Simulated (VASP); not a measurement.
# The crystal structure of Nb

Nb, cubic, space group Im3̄m (No. 229), with a = 3.287 Å. Cell and atoms were relaxed with PBEsol in VASP.

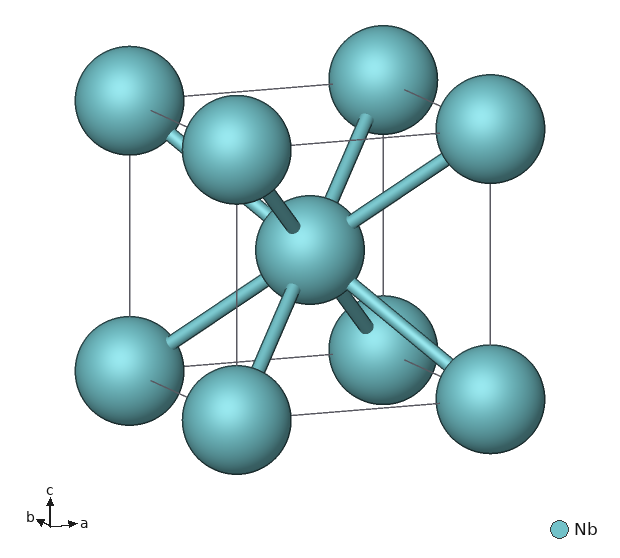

Thin lines mark the conventional cell.

Around each Nb lie eight Nb, at the corners of a regular cube, 2.85 Å away. Six more follow at 3.29 Å.

With 2 formula units in a cell of 35.5 Å³ the density is 8.69 g/cm³.

Cost of the run (VASP, cell relaxation, PBEsol, Nb, 1 atom, k-mesh 11×11×11, cutoff 300 eV): 6.2 s of wall time on 4 MPI ranks of AMD EPYC 7R43 (Zen 3), shared host.
